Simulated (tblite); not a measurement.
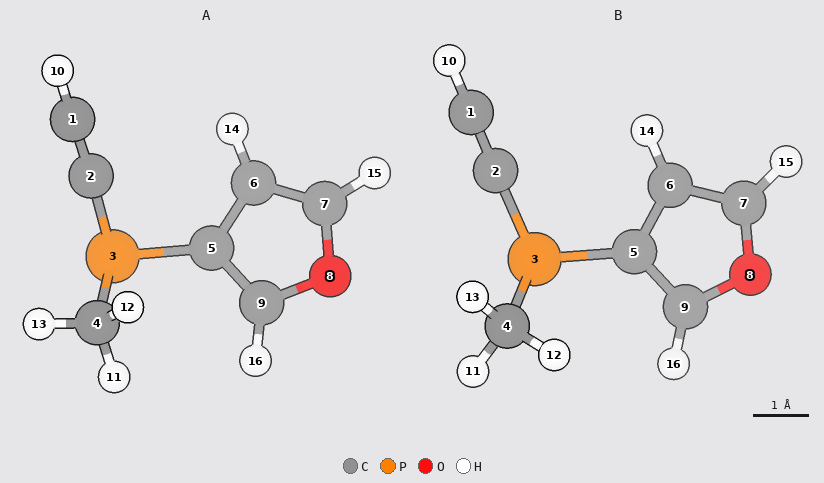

Two geometries of C7H7OP, drawn at one scale. One is the start of a relaxation, the other its converged end. A ball-and-stick model, seen at a tilt.

Method: GFN2-xTB geometry optimisation, gas phase (tblite 0.8.0). 

**Which one is relaxed?**

Structure A is the relaxed one. The largest move after the best rigid fit is that of H11, 0.98 Å. Largest moves by element: H 0.98 Å, C 0.42 Å, P 0.35 Å, O 0.32 Å. Among the contacts that change: C2–P3 1.836 → 1.770 Å, C4–H13 1.138 → 1.088 Å, C5–C6 1.377 → 1.425 Å, C4–H11 1.127 → 1.089 Å. Bond angles that change, for instance: C2–P3–C5 109.8° → 96.5°, C4–P3–C5 111.5° → 98.6°, O8–C7–H15 129.3° → 117.2°. Among other motions, torsion angles change about P3–C4 by about 60°, P3–C5 by about 20°. Over 131 geometry steps the energy falls by 1.039 eV. The run took 0.77 s on 1 thread of Arm Neoverse V2, on a shared host.
